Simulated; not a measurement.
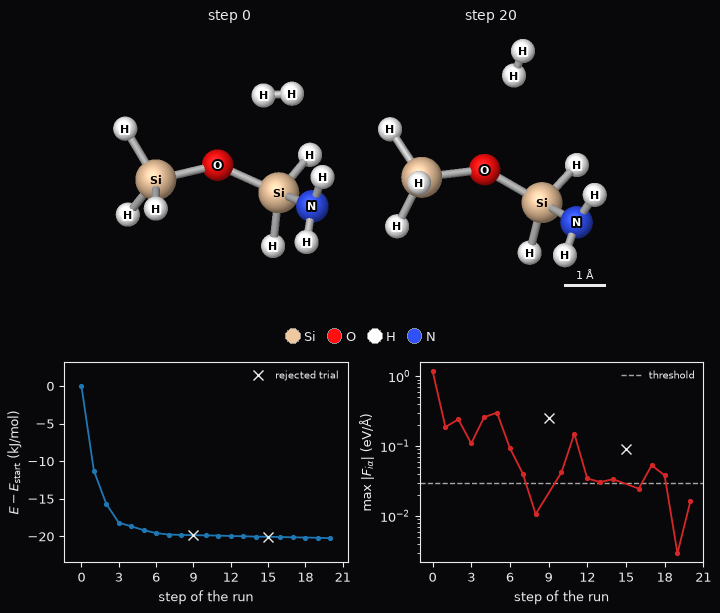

First and last geometry of a relaxation of Si2NH9O, with the history of the run. A ball-and-stick model, seen face on.

The run was meant to prepare an end point of a later path (reaction) calculation, from a guessed geometry; whether the relaxed structure still is that end point isn't judged here.

All numbers below come from RKS B3LYP-D4/6-31G* in the program. Set-up: no spin polarisation; force threshold 0.03 eV/Å; at most 50 steps.

### What do the curves and the structures tell?

It converged. The energy falls by 20.2 kJ/mol in 18 accepted moves (20 points after the start). The largest force component goes from 1.2 to 0.016 eV/Å. The line search rejected the trial steps at points 9, 15 of the run, counted from 0. The forces were under the threshold at step 8 (counted from 0), but the run went on from there. The atom that moves furthest after the best rigid fit is an H atom (1.41 Å). Largest moves by element: H 1.41 Å, N 0.44 Å, Si 0.27 Å, O 0.19 Å. Some distances before and after: H–H 0.708 → 0.743 Å, O–Si 1.673 → 1.663 Å. Among the angles between lasting bonds that change: H–Si–N 110.5° → 107.8°. Among other motions, groups turn about O–Si by about 30°. The run took 41 s on 2 threads of Arm Neoverse V2 (shared host), peak memory 0.18 GiB.

```json
{"step": "0", "E − E(0), kJ/mol": "0.00", "largest force component, eV/Å": "1.1991", "note": ""}
{"step": "1", "E − E(0), kJ/mol": "-11.26", "largest force component, eV/Å": "0.1883", "note": ""}
{"step": "2", "E − E(0), kJ/mol": "-15.68", "largest force component, eV/Å": "0.2428", "note": ""}
{"step": "3", "E − E(0), kJ/mol": "-18.16", "largest force component, eV/Å": "0.1097", "note": ""}
{"step": "4", "E − E(0), kJ/mol": "-18.65", "largest force component, eV/Å": "0.2598", "note": ""}
{"step": "5", "E − E(0), kJ/mol": "-19.15", "largest force component, eV/Å": "0.3030", "note": ""}
{"step": "6", "E − E(0), kJ/mol": "-19.54", "largest force component, eV/Å": "0.0942", "note": ""}
{"step": "7", "E − E(0), kJ/mol": "-19.74", "largest force component, eV/Å": "0.0407", "note": ""}
{"step": "8", "E − E(0), kJ/mol": "-19.79", "largest force component, eV/Å": "0.0107", "note": ""}
{"step": "9", "E − E(0), kJ/mol": "-19.75", "largest force component, eV/Å": "0.2574", "note": "rejected"}
{"step": "10", "E − E(0), kJ/mol": "-19.85", "largest force component, eV/Å": "0.0423", "note": ""}
{"step": "11", "E − E(0), kJ/mol": "-19.88", "largest force component, eV/Å": "0.1512", "note": ""}
{"step": "12", "E − E(0), kJ/mol": "-19.94", "largest force component, eV/Å": "0.0346", "note": ""}
{"step": "13", "E − E(0), kJ/mol": "-19.97", "largest force component, eV/Å": "0.0308", "note": ""}
{"step": "14", "E − E(0), kJ/mol": "-20.02", "largest force component, eV/Å": "0.0338", "note": ""}
{"step": "15", "E − E(0), kJ/mol": "-20.01", "largest force component, eV/Å": "0.0924", "note": "rejected"}
{"step": "16", "E − E(0), kJ/mol": "-20.07", "largest force component, eV/Å": "0.0247", "note": ""}
{"step": "17", "E − E(0), kJ/mol": "-20.11", "largest force component, eV/Å": "0.0534", "note": ""}
{"step": "18", "E − E(0), kJ/mol": "-20.14", "largest force component, eV/Å": "0.0384", "note": ""}
{"step": "19", "E − E(0), kJ/mol": "-20.17", "largest force component, eV/Å": "0.0029", "note": ""}
{"step": "20", "E − E(0), kJ/mol": "-20.22", "largest force component, eV/Å": "0.0163", "note": ""}
```

Limits of the set-up: the start holds two separate molecules, 2.2 Å apart at their closest, whose relative position is a soft coordinate.
